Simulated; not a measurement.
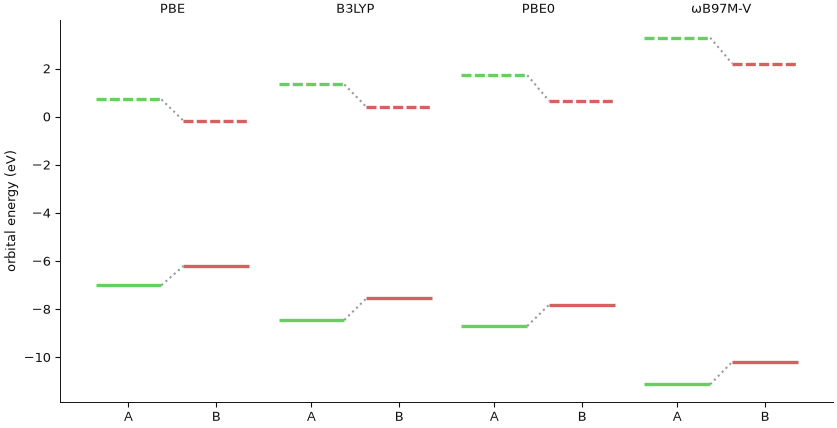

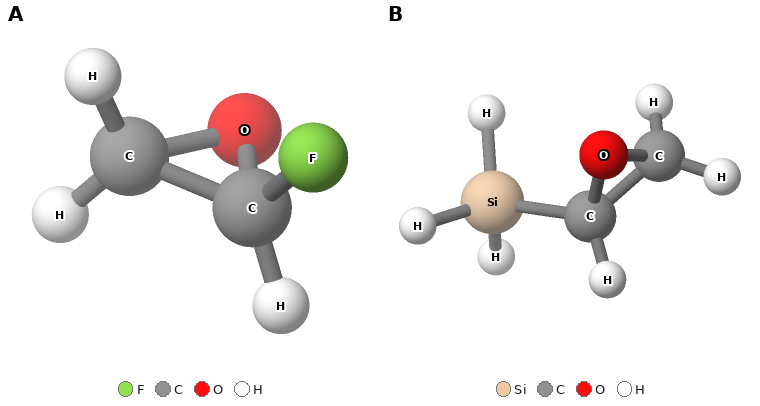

One change: A, C₂H₃FO (SMILES F[C@H]1CO1), becomes B, C₂H₆OSi (SMILES [SiH3][C@H]1CO1). F on C is replaced by SiH₃. HOMO (solid) and LUMO (dashed) computed in def2-TZVPP at PBE0-D4/def2-TZVP geometries, both minima by their frequencies, gas phase. Empty levels above zero depend strongly on the basis.

### What does the change do to HOMO and LUMO?

PBE: the HOMO rises by 0.80 eV, the LUMO falls by 0.88 eV, and the separation goes from 7.72 to 6.04 eV. B3LYP: the HOMO rises by 0.89 eV, the LUMO falls by 0.93 eV, and the separation goes from 9.79 to 7.96 eV. PBE0: the HOMO rises by 0.89 eV, the LUMO falls by 1.07 eV, and the separation goes from 10.42 to 8.46 eV. ωB97M-V: the HOMO rises by 0.93 eV, the LUMO falls by 1.07 eV, and the separation goes from 14.40 to 12.41 eV.

### Do the functionals agree on the effect?

They agree on the direction for both levels; the HOMO shift lies between 0.80 and 0.93 eV and the LUMO shift between −1.07 and −0.88 eV, while the separations themselves differ by up to 6.7 eV between functionals.
